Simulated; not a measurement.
# Layer-resolved density of states of S/Ir(111)

The density of states of S/Ir(111), projected onto the atoms of each layer (PBE, 6 × 6 k-points in the plane). Symbols along the top name the layers, the dashed line is the Fermi level. The brightest or darkest 1 % of values share one colour.

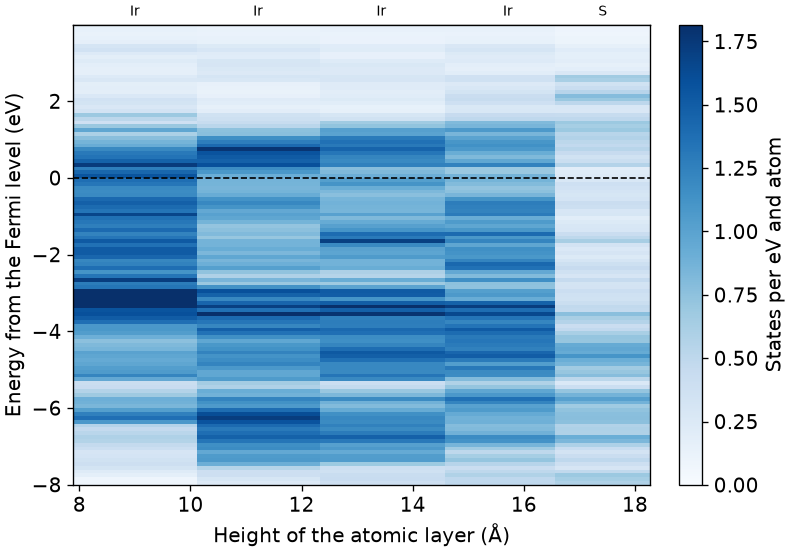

Within 1 eV of the Fermi level the Ir layer at 9.0 Å has the most states, 1.33 per eV and atom, and the S layer at 17.4 Å the fewest, 0.37. There is one S atom to 12.8 Å² of surface. S sits on the upper face alone, in fcc hollows; whether it would rather sit elsewhere isn't told here. The lower face is bare. Spin–orbit coupling is left out.

Unless a measurement is named, the values are calculated.

Cost of the run (relaxation of atoms and DOS, PBE, Ir8S, 18 atoms, k-mesh 6×6×1, cutoff 420 eV): 4.7 min of wall time on 4 threads of Arm Neoverse V1, shared host.
